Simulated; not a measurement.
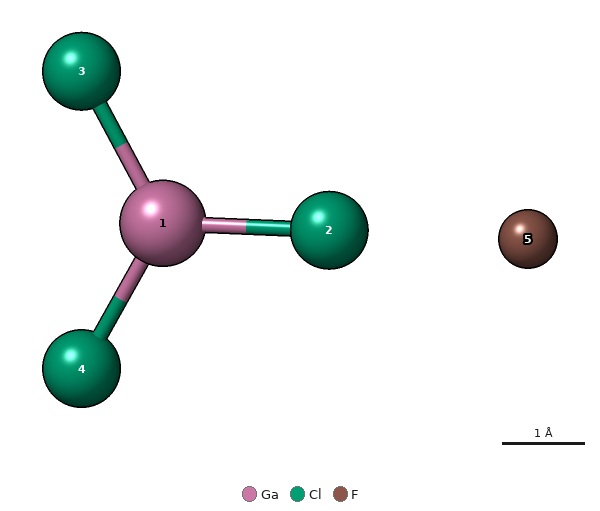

Fig. 1: The structure as given in the input (ball-and-stick view, seen at a tilt; atoms are numbered from 1 in the order of the input). Sticks mark near contacts. Bond lengths as drawn: Cl–Ga 2.12 to 2.13 Å.

## Run report: GaCl3F, molecular dynamics (part 1 of 3)

- system: GaCl3F, multiplicity 2
- method: UKS PBE0-D4/def2-SVP

It belongs to a series of runs on one base structure; here: dynamics from the highest image of the converged band. Figures and captions count atoms from 1; the log counts them from 0 in places.

The input
```yaml
crystal:
  periodic: [false, false, false]
  atoms:
    - { symbol: Ga, position_ang: [-0.053038, -0.003777, -0.03561] }
    - { symbol: Cl, position_ang: [0.067962, -0.006952, 2.089126] }
    - { symbol: Cl, position_ang: [1.720281, 0.177359, -1.178785] }
    - { symbol: Cl, position_ang: [-1.944192, -0.186029, -0.970827] }
    - { symbol: F, position_ang: [0.208987, 0.0194, 4.636096] }
magnetization:
  spin_polarized: true
  initial_magnetization: 1
basis:
  gaussian: { orbitals: def2-SVP }
hamiltonian:
  xc: pbe0
  dispersion: d4
md:
  timestep: 0.5
  n_steps: 200
  ensemble: nve
  temperature: 100.0
  initial_velocities: maxwell_boltzmann
  seed: 5058
```

Machine: 4 threads of Arm Neoverse V1, 24 GiB of memory available, shared host.

Command:
```bash
dft run input.yaml --threads 4 --pin off --max-ram 5120MiB --backend cpu --events-out ev --progress --plain --runs-dir out
```

Log
```
Engine: dft, aarch64-unknown-linux-gnu
Functional definition: PBE0
  parameter a = 0.25
  parameter kappa = 0.804
  parameter beta = 0.06672455060314922
  exchange = (1 - a)*pbe_x(kappa = kappa, mu = beta*pi^2/3) + a*exact_x
  correlation = pbe_c(beta = beta)
977 factors; integrals over basis functions are off by at most 5.7e-4 eV
mean field evaluation 1: about -92610.9373 eV, gradient 3.9e1 eV
mean field evaluation 2: about -92258.5583 eV, gradient 1.3e2 eV
mean field evaluation 4: about -92612.9145 eV, gradient 3.0e1 eV
mean field evaluation 8: about -92621.4728 eV, gradient 6.8e0 eV
mean field evaluation 16: about -92621.6769 eV, gradient 3.6e-3 eV
mean field evaluation 32: about -92621.8234 eV, gradient 7.1e-4 eV
mean field -92621.82340559 eV, -3403.7892288286 hartree, gradient 5.4e-7 eV, S^2 0.751501; 4 other end points of the search recorded, 0 dependent functions left out
the calculation of the forces begins
reference -92621.82342973 eV, -3403.7892297157 hartree; 46, 45 occupied and 54, 55 virtual orbitals, 977 factors
md step     0: t =     0.00 fs  T =   100.0 K  F+E_penalty+E_count = -92621.96657402 eV  E_kin = 0.038778 eV  conserved = -92621.92779602 eV  (192 SCF iters)
these checks for a lower state are left out or cut short: starts, cluster_reference, orbital_swaps, neighbouring_geometries, increment
977 factors; integrals over basis functions are off by at most 5.7e-4 eV
mean field evaluation 64: about -92621.8234 eV, gradient 1.7e-5 eV
mean field -92621.82339007 eV, -3403.7892282582 hartree, gradient 3.3e-7 eV, S^2 0.751498; 0 other end points of the search recorded, 0 dependent functions left out
the calculation of the forces begins
reference -92621.82341420 eV, -3403.7892291452 hartree; 46, 45 occupied and 54, 55 virtual orbitals, 977 factors
md step     1: t =     0.50 fs  T =   100.0 K  F+E_penalty+E_count = -92621.96657308 eV  E_kin = 0.038777 eV  conserved = -92621.92779602 eV  (90 SCF iters)
[... from here on the SCF iterations and repeated set-up lines of each step are left out, up to the last step ...]
md step     2: t =     1.00 fs  T =    99.9 K  F+E_penalty+E_count = -92621.96655099 eV  E_kin = 0.038755 eV  conserved = -92621.92779602 eV  (92 SCF iters)
md step     3: t =     1.50 fs  T =    99.8 K  F+E_penalty+E_count = -92621.96650780 eV  E_kin = 0.038712 eV  conserved = -92621.92779601 eV  (90 SCF iters)
md step     4: t =     2.00 fs  T =    99.7 K  F+E_penalty+E_count = -92621.96644369 eV  E_kin = 0.038648 eV  conserved = -92621.92779600 eV  (52 SCF iters)
md step     5: t =     2.50 fs  T =    99.4 K  F+E_penalty+E_count = -92621.96635896 eV  E_kin = 0.038563 eV  conserved = -92621.92779597 eV  (91 SCF iters)
md step     6: t =     3.00 fs  T =    99.2 K  F+E_penalty+E_count = -92621.96625405 eV  E_kin = 0.038458 eV  conserved = -92621.92779594 eV  (90 SCF iters)
md step     7: t =     3.50 fs  T =    98.9 K  F+E_penalty+E_count = -92621.96612952 eV  E_kin = 0.038334 eV  conserved = -92621.92779590 eV  (91 SCF iters)
md step     8: t =     4.00 fs  T =    98.5 K  F+E_penalty+E_count = -92621.96598604 eV  E_kin = 0.038190 eV  conserved = -92621.92779585 eV  (53 SCF iters)
md step     9: t =     4.50 fs  T =    98.1 K  F+E_penalty+E_count = -92621.96582442 eV  E_kin = 0.038029 eV  conserved = -92621.92779580 eV  (54 SCF iters)
md step    10: t =     5.00 fs  T =    97.6 K  F+E_penalty+E_count = -92621.96564559 eV  E_kin = 0.037850 eV  conserved = -92621.92779575 eV  (55 SCF iters)
md step    11: t =     5.50 fs  T =    97.1 K  F+E_penalty+E_count = -92621.96545054 eV  E_kin = 0.037655 eV  conserved = -92621.92779568 eV  (54 SCF iters)
md step    12: t =     6.00 fs  T =    96.6 K  F+E_penalty+E_count = -92621.96524042 eV  E_kin = 0.037445 eV  conserved = -92621.92779561 eV  (53 SCF iters)
md step    13: t =     6.50 fs  T =    96.0 K  F+E_penalty+E_count = -92621.96501646 eV  E_kin = 0.037221 eV  conserved = -92621.92779553 eV  (54 SCF iters)
md step    14: t =     7.00 fs  T =    95.4 K  F+E_penalty+E_count = -92621.96477997 eV  E_kin = 0.036985 eV  conserved = -92621.92779544 eV  (54 SCF iters)
md step    15: t =     7.50 fs  T =    94.7 K  F+E_penalty+E_count = -92621.96453233 eV  E_kin = 0.036737 eV  conserved = -92621.92779536 eV  (55 SCF iters)
md step    16: t =     8.00 fs  T =    94.1 K  F+E_penalty+E_count = -92621.96427502 eV  E_kin = 0.036480 eV  conserved = -92621.92779527 eV  (54 SCF iters)
md step    17: t =     8.50 fs  T =    93.4 K  F+E_penalty+E_count = -92621.96400954 eV  E_kin = 0.036214 eV  conserved = -92621.92779517 eV  (54 SCF iters)
md step    18: t =     9.00 fs  T =    92.7 K  F+E_penalty+E_count = -92621.96373746 eV  E_kin = 0.035942 eV  conserved = -92621.92779507 eV  (53 SCF iters)
md step    19: t =     9.50 fs  T =    92.0 K  F+E_penalty+E_count = -92621.96346039 eV  E_kin = 0.035665 eV  conserved = -92621.92779497 eV  (54 SCF iters)
md step    20: t =    10.00 fs  T =    91.3 K  F+E_penalty+E_count = -92621.96317995 eV  E_kin = 0.035385 eV  conserved = -92621.92779487 eV  (52 SCF iters)
md step    21: t =    10.50 fs  T =    90.5 K  F+E_penalty+E_count = -92621.96289778 eV  E_kin = 0.035103 eV  conserved = -92621.92779477 eV  (53 SCF iters)
md step    22: t =    11.00 fs  T =    89.8 K  F+E_penalty+E_count = -92621.96261551 eV  E_kin = 0.034821 eV  conserved = -92621.92779467 eV  (53 SCF iters)
md step    23: t =    11.50 fs  T =    89.1 K  F+E_penalty+E_count = -92621.96233476 eV  E_kin = 0.034540 eV  conserved = -92621.92779457 eV  (53 SCF iters)
md step    24: t =    12.00 fs  T =    88.4 K  F+E_penalty+E_count = -92621.96205713 eV  E_kin = 0.034263 eV  conserved = -92621.92779447 eV  (54 SCF iters)
md step    25: t =    12.50 fs  T =    87.7 K  F+E_penalty+E_count = -92621.96178418 eV  E_kin = 0.033990 eV  conserved = -92621.92779438 eV  (52 SCF iters)
md step    26: t =    13.00 fs  T =    87.0 K  F+E_penalty+E_count = -92621.96151741 eV  E_kin = 0.033723 eV  conserved = -92621.92779429 eV  (53 SCF iters)
md step    27: t =    13.50 fs  T =    86.3 K  F+E_penalty+E_count = -92621.96125826 eV  E_kin = 0.033464 eV  conserved = -92621.92779420 eV  (52 SCF iters)
md step    28: t =    14.00 fs  T =    85.7 K  F+E_penalty+E_count = -92621.96100809 eV  E_kin = 0.033214 eV  conserved = -92621.92779412 eV  (52 SCF iters)
md step    29: t =    14.50 fs  T =    85.0 K  F+E_penalty+E_count = -92621.96076819 eV  E_kin = 0.032974 eV  conserved = -92621.92779405 eV  (51 SCF iters)
md step    30: t =    15.00 fs  T =    84.4 K  F+E_penalty+E_count = -92621.96053974 eV  E_kin = 0.032746 eV  conserved = -92621.92779398 eV  (53 SCF iters)
md step    31: t =    15.50 fs  T =    83.9 K  F+E_penalty+E_count = -92621.96032382 eV  E_kin = 0.032530 eV  conserved = -92621.92779392 eV  (52 SCF iters)
md step    32: t =    16.00 fs  T =    83.4 K  F+E_penalty+E_count = -92621.96012138 eV  E_kin = 0.032328 eV  conserved = -92621.92779387 eV  (53 SCF iters)
md step    33: t =    16.50 fs  T =    82.9 K  F+E_penalty+E_count = -92621.95993328 eV  E_kin = 0.032139 eV  conserved = -92621.92779383 eV  (52 SCF iters)
md step    34: t =    17.00 fs  T =    82.4 K  F+E_penalty+E_count = -92621.95976022 eV  E_kin = 0.031966 eV  conserved = -92621.92779379 eV  (52 SCF iters)
md step    35: t =    17.50 fs  T =    82.0 K  F+E_penalty+E_count = -92621.95960278 eV  E_kin = 0.031809 eV  conserved = -92621.92779376 eV  (51 SCF iters)
md step    36: t =    18.00 fs  T =    81.7 K  F+E_penalty+E_count = -92621.95946140 eV  E_kin = 0.031668 eV  conserved = -92621.92779374 eV  (52 SCF iters)
md step    37: t =    18.50 fs  T =    81.3 K  F+E_penalty+E_count = -92621.95933638 eV  E_kin = 0.031543 eV  conserved = -92621.92779373 eV  (52 SCF iters)
md step    38: t =    19.00 fs  T =    81.1 K  F+E_penalty+E_count = -92621.95922787 eV  E_kin = 0.031434 eV  conserved = -92621.92779373 eV  (53 SCF iters)
md step    39: t =    19.50 fs  T =    80.8 K  F+E_penalty+E_count = -92621.95913588 eV  E_kin = 0.031342 eV  conserved = -92621.92779374 eV  (51 SCF iters)
md step    40: t =    20.00 fs  T =    80.6 K  F+E_penalty+E_count = -92621.95906027 eV  E_kin = 0.031267 eV  conserved = -92621.92779376 eV  (52 SCF iters)
md step    41: t =    20.50 fs  T =    80.5 K  F+E_penalty+E_count = -92621.95900078 eV  E_kin = 0.031207 eV  conserved = -92621.92779378 eV  (52 SCF iters)
md step    42: t =    21.00 fs  T =    80.4 K  F+E_penalty+E_count = -92621.95895698 eV  E_kin = 0.031163 eV  conserved = -92621.92779382 eV  (51 SCF iters)
md step    43: t =    21.50 fs  T =    80.3 K  F+E_penalty+E_count = -92621.95892832 eV  E_kin = 0.031134 eV  conserved = -92621.92779386 eV  (50 SCF iters)
md step    44: t =    22.00 fs  T =    80.3 K  F+E_penalty+E_count = -92621.95891413 eV  E_kin = 0.031120 eV  conserved = -92621.92779390 eV  (51 SCF iters)
md step    45: t =    22.50 fs  T =    80.3 K  F+E_penalty+E_count = -92621.95891361 eV  E_kin = 0.031120 eV  conserved = -92621.92779396 eV  (51 SCF iters)
md step    46: t =    23.00 fs  T =    80.3 K  F+E_penalty+E_count = -92621.95892585 eV  E_kin = 0.031132 eV  conserved = -92621.92779402 eV  (51 SCF iters)
md step    47: t =    23.50 fs  T =    80.3 K  F+E_penalty+E_count = -92621.95894983 eV  E_kin = 0.031156 eV  conserved = -92621.92779409 eV  (52 SCF iters)
md step    48: t =    24.00 fs  T =    80.4 K  F+E_penalty+E_count = -92621.95898442 eV  E_kin = 0.031190 eV  conserved = -92621.92779417 eV  (52 SCF iters)
md step    49: t =    24.50 fs  T =    80.5 K  F+E_penalty+E_count = -92621.95902843 eV  E_kin = 0.031234 eV  conserved = -92621.92779425 eV  (53 SCF iters)
md step    50: t =    25.00 fs  T =    80.7 K  F+E_penalty+E_count = -92621.95908059 eV  E_kin = 0.031286 eV  conserved = -92621.92779433 eV  (53 SCF iters)
md step    51: t =    25.50 fs  T =    80.8 K  F+E_penalty+E_count = -92621.95913955 eV  E_kin = 0.031345 eV  conserved = -92621.92779442 eV  (52 SCF iters)
md step    52: t =    26.00 fs  T =    81.0 K  F+E_penalty+E_count = -92621.95920393 eV  E_kin = 0.031409 eV  conserved = -92621.92779451 eV  (53 SCF iters)
md step    53: t =    26.50 fs  T =    81.2 K  F+E_penalty+E_count = -92621.95927229 eV  E_kin = 0.031478 eV  conserved = -92621.92779460 eV  (54 SCF iters)
md step    54: t =    27.00 fs  T =    81.4 K  F+E_penalty+E_count = -92621.95934318 eV  E_kin = 0.031548 eV  conserved = -92621.92779469 eV  (52 SCF iters)
md step    55: t =    27.50 fs  T =    81.5 K  F+E_penalty+E_count = -92621.95941513 eV  E_kin = 0.031620 eV  conserved = -92621.92779478 eV  (52 SCF iters)
md step    56: t =    28.00 fs  T =    81.7 K  F+E_penalty+E_count = -92621.95948668 eV  E_kin = 0.031692 eV  conserved = -92621.92779488 eV  (53 SCF iters)
md step    57: t =    28.50 fs  T =    81.9 K  F+E_penalty+E_count = -92621.95955636 eV  E_kin = 0.031761 eV  conserved = -92621.92779496 eV  (53 SCF iters)
md step    58: t =    29.00 fs  T =    82.1 K  F+E_penalty+E_count = -92621.95962273 eV  E_kin = 0.031828 eV  conserved = -92621.92779505 eV  (54 SCF iters)
md step    59: t =    29.50 fs  T =    82.2 K  F+E_penalty+E_count = -92621.95968441 eV  E_kin = 0.031889 eV  conserved = -92621.92779514 eV  (51 SCF iters)
md step    60: t =    30.00 fs  T =    82.4 K  F+E_penalty+E_count = -92621.95974003 eV  E_kin = 0.031945 eV  conserved = -92621.92779522 eV  (90 SCF iters)
md step    61: t =    30.50 fs  T =    82.5 K  F+E_penalty+E_count = -92621.95978831 eV  E_kin = 0.031993 eV  conserved = -92621.92779529 eV  (92 SCF iters)
md step    62: t =    31.00 fs  T =    82.6 K  F+E_penalty+E_count = -92621.95982802 eV  E_kin = 0.032033 eV  conserved = -92621.92779536 eV  (90 SCF iters)
md step    63: t =    31.50 fs  T =    82.7 K  F+E_penalty+E_count = -92621.95985801 eV  E_kin = 0.032063 eV  conserved = -92621.92779542 eV  (113 SCF iters)
md step    64: t =    32.00 fs  T =    82.7 K  F+E_penalty+E_count = -92621.95987722 eV  E_kin = 0.032082 eV  conserved = -92621.92779548 eV  (91 SCF iters)
md step    65: t =    32.50 fs  T =    82.8 K  F+E_penalty+E_count = -92621.95988466 eV  E_kin = 0.032089 eV  conserved = -92621.92779552 eV  (91 SCF iters)
md step    66: t =    33.00 fs  T =    82.7 K  F+E_penalty+E_count = -92621.95987951 eV  E_kin = 0.032084 eV  conserved = -92621.92779557 eV  (91 SCF iters)
md step    67: t =    33.50 fs  T =    82.7 K  F+E_penalty+E_count = -92621.95986099 eV  E_kin = 0.032065 eV  conserved = -92621.92779560 eV  (90 SCF iters)
md step    68: t =    34.00 fs  T =    82.6 K  F+E_penalty+E_count = -92621.95982845 eV  E_kin = 0.032033 eV  conserved = -92621.92779564 eV  (89 SCF iters)
md step    69: t =    34.50 fs  T =    82.5 K  F+E_penalty+E_count = -92621.95978136 eV  E_kin = 0.031986 eV  conserved = -92621.92779566 eV  (93 SCF iters)
md step    70: t =    35.00 fs  T =    82.3 K  F+E_penalty+E_count = -92621.95971932 eV  E_kin = 0.031924 eV  conserved = -92621.92779568 eV  (91 SCF iters)
md step    71: t =    35.50 fs  T =    82.1 K  F+E_penalty+E_count = -92621.95964202 eV  E_kin = 0.031846 eV  conserved = -92621.92779569 eV  (91 SCF iters)
md step    72: t =    36.00 fs  T =    81.9 K  F+E_penalty+E_count = -92621.95954931 eV  E_kin = 0.031754 eV  conserved = -92621.92779571 eV  (89 SCF iters)
md step    73: t =    36.50 fs  T =    81.6 K  F+E_penalty+E_count = -92621.95944113 eV  E_kin = 0.031645 eV  conserved = -92621.92779570 eV  (89 SCF iters)
md step    74: t =    37.00 fs  T =    81.3 K  F+E_penalty+E_count = -92621.95931755 eV  E_kin = 0.031522 eV  conserved = -92621.92779569 eV  (89 SCF iters)
md step    75: t =    37.50 fs  T =    80.9 K  F+E_penalty+E_count = -92621.95917879 eV  E_kin = 0.031383 eV  conserved = -92621.92779567 eV  (90 SCF iters)
md step    76: t =    38.00 fs  T =    80.5 K  F+E_penalty+E_count = -92621.95902514 eV  E_kin = 0.031229 eV  conserved = -92621.92779564 eV  (91 SCF iters)
md step    77: t =    38.50 fs  T =    80.1 K  F+E_penalty+E_count = -92621.95885703 eV  E_kin = 0.031061 eV  conserved = -92621.92779560 eV  (89 SCF iters)
md step    78: t =    39.00 fs  T =    79.6 K  F+E_penalty+E_count = -92621.95867499 eV  E_kin = 0.030879 eV  conserved = -92621.92779556 eV  (92 SCF iters)
md step    79: t =    39.50 fs  T =    79.1 K  F+E_penalty+E_count = -92621.95847965 eV  E_kin = 0.030684 eV  conserved = -92621.92779551 eV  (91 SCF iters)
md step    80: t =    40.00 fs  T =    78.6 K  F+E_penalty+E_count = -92621.95827176 eV  E_kin = 0.030476 eV  conserved = -92621.92779546 eV  (88 SCF iters)
md step    81: t =    40.50 fs  T =    78.0 K  F+E_penalty+E_count = -92621.95805213 eV  E_kin = 0.030257 eV  conserved = -92621.92779540 eV  (90 SCF iters)
md step    82: t =    41.00 fs  T =    77.4 K  F+E_penalty+E_count = -92621.95782164 eV  E_kin = 0.030026 eV  conserved = -92621.92779532 eV  (89 SCF iters)
md step    83: t =    41.50 fs  T =    76.8 K  F+E_penalty+E_count = -92621.95758131 eV  E_kin = 0.029786 eV  conserved = -92621.92779526 eV  (90 SCF iters)
md step    84: t =    42.00 fs  T =    76.2 K  F+E_penalty+E_count = -92621.95733219 eV  E_kin = 0.029537 eV  conserved = -92621.92779519 eV  (53 SCF iters)
md step    85: t =    42.50 fs  T =    75.5 K  F+E_penalty+E_count = -92621.95707536 eV  E_kin = 0.029280 eV  conserved = -92621.92779511 eV  (53 SCF iters)
md step    86: t =    43.00 fs  T =    74.8 K  F+E_penalty+E_count = -92621.95681200 eV  E_kin = 0.029017 eV  conserved = -92621.92779504 eV  (53 SCF iters)
md step    87: t =    43.50 fs  T =    74.1 K  F+E_penalty+E_count = -92621.95654330 eV  E_kin = 0.028748 eV  conserved = -92621.92779496 eV  (51 SCF iters)
```

The PBE0-D4/def2-SVP dynamics run behind this (5 atoms in its input) took 16 min of wall time on 4 threads of Arm Neoverse V1. The machine was shared with other jobs. The program was a development build.
